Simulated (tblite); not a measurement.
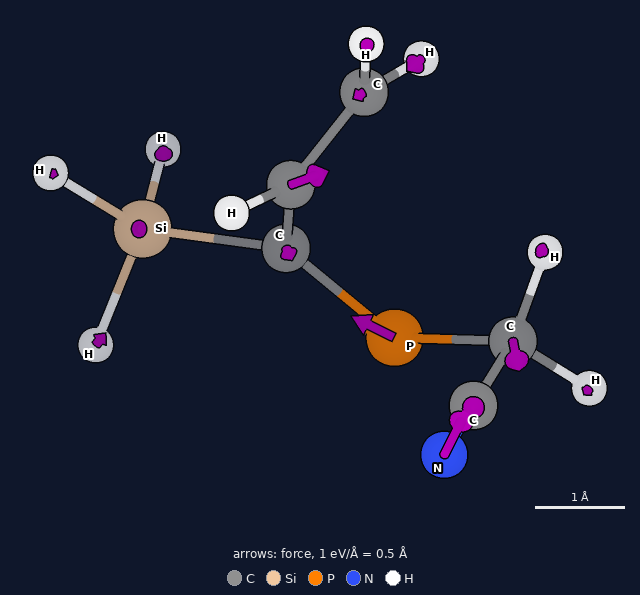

Starting geometry of C$_{5}$H$_{8}$NPSi with the computed forces as purple arrows. A ball-and-stick model, seen at a tilt.

These are results of GFN2-xTB geometry optimisation, gas phase in tblite, not measurements. 

Question: Is this structure relaxed? If not, where do the atoms go?

Answer: It isn't relaxed: the largest force vector, on the N atom, is 2.11 eV/Å. The final displacements have little in common with the starting forces (cosine between the two patterns 0.12). The atom that moves furthest after the best rigid fit is an H atom (1.09 Å). Largest moves by element: H 1.09 Å, N 0.72 Å, C 0.39 Å, P 0.12 Å, Si 0.07 Å. Among the contacts that change: C–C 1.474 → 1.429 Å, C–P 1.869 → 1.906 Å, H–Si 1.493 → 1.465 Å, C–C 1.480 → 1.453 Å. Among the angles between lasting bonds that change: C–C–C 120.2° → 124.9°, C–Si–H 111.5° → 107.9°, H–C–H 105.7° → 109.1°. Among other motions, groups turn about C–Si by about 45°. After 136 geometry steps the energy has fallen by 0.203 eV.

Time and hardware: the GFN2-xTB geometry optimisation behind this (16 atoms in its input) needed 1.4 s of wall time on one thread of Intel Xeon 6975P-C, with a peak memory of 0.18 GiB. The host was shared with other jobs.
